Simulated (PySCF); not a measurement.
# Sg⁸⁸⁺: atomic calculation

Sg⁸⁸⁺, configuration 1s2 2s2 2p6 3s2 3p6, multiplicity 1. Computed at this level: unrestricted M06-2X, even-tempered 16s10p4d4f, non-relativistic, point nucleus (PySCF).

The input:
```python
from pyscf import gto, scf, dft, mp, cc
mol = gto.M(atom="Sg 0 0 0", charge=88, spin=0, symmetry="D2h",
            basis=gto.etbs([(0, 16, 36, 2.5), (1, 10, 46, 2.5), (2, 4, 180, 2.7), (3, 4, 270, 2.7)]))
mf = dft.UKS(mol, xc="M062X")
mf.irrep_nelec = {'Ag': (3, 3), 'B1u': (2, 2), 'B2u': (2, 2), 'B3u': (2, 2)}
mf.kernel()
```

The script is an equivalent of what the driver set up; the driver started from orbitals of its own, so the log can be shorter than this script's would be, and it computed the properties (radii, ⟨L²⟩, response) afterwards. It held the occupations shell by shell, which the script's counts by irreducible representation don't always enforce.

Output (extracts):
```
damping factor = 0
level_shift factor = 0
DIIS = <class 'pyscf.scf.diis.CDIIS'>
diis_start_cycle = 1
diis_space = 10
diis_damp = 0
SCF conv_tol = 1e-09
SCF conv_tol_grad = None
number electrons alpha = 9  beta = 9
XC functionals = M062X
    Y. Zhao and D. G. Truhlar.,  Theor. Chem. Acc. 120, 215 (2008)
    Y. Zhao and D. G. Truhlar.,  Theor. Chem. Acc. 120, 215 (2008)
cycle= 1 E= -25614.8799855805  delta_E= -0.0139  |g|= 0.0876  |ddm|= 0.0184
cycle= 2 E= -25614.8799871974  delta_E= -1.62e-06  |g|= 0.00117  |ddm|= 0.000603
cycle= 3 E= -25614.8799871987  delta_E= -1.3e-09  |g|= 4.41e-05  |ddm|= 5.5e-06
cycle= 4 E= -25614.8799871987  delta_E= 4.37e-11  |g|= 1.92e-07  |ddm|= 4.07e-07
converged SCF energy = -25614.8799871987  <S^2> = -1.4210855e-14  2S+1 = 1
```

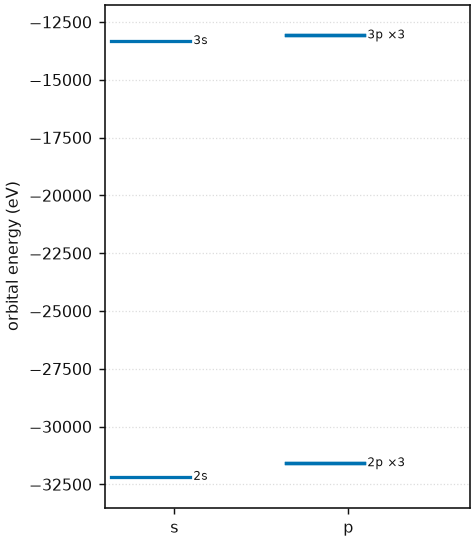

Figure 1. Orbital energies of the mean field, from the top down to −32.17 keV, by angular momentum; ×n counts the orbitals under one label. The highest filled orbital is 3p at −13.08 keV, the lowest empty one d at −11.72 keV.

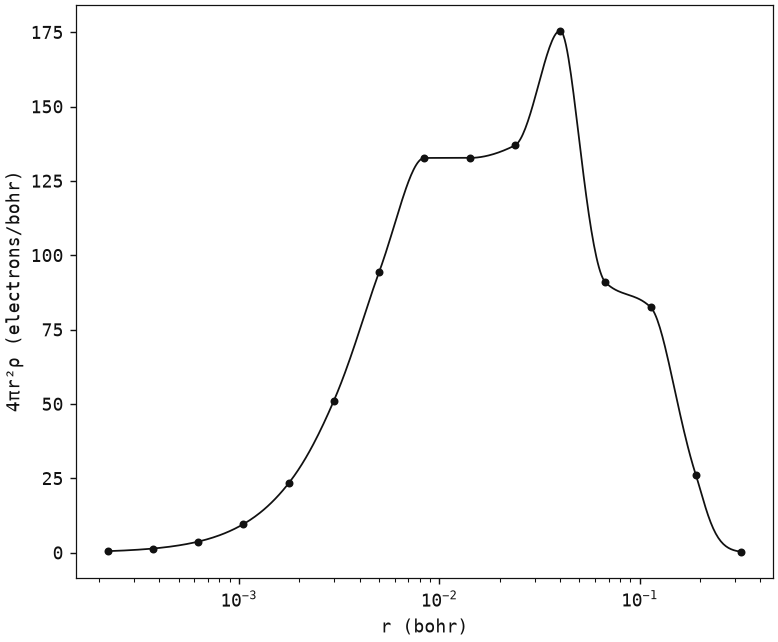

Figure 2. Spherically averaged radial density 4πr²ρ of the mean field; markers are the stored points, which are sparse, and the line is a monotone interpolation between them. The largest stored value is 175 electrons/bohr at r = 0.040 bohr. Root-mean-square radii of the shells: 1s 0.0165, 2p 0.0543, 2s 0.0635, 3p 0.139, 3s 0.148 bohr.

Key numbers:

```
      quantity                      value
       outcome                  converged
  total energy        −25614.8800 hartree
kinetic energy         25613.5131 hartree
SCF iterations                          4
      hardware  1 CPU thread, shared host
      CPU time    1.2 s (integrals apart)
```

Remarks:

Relativity is left out, which matters for an atom this heavy.
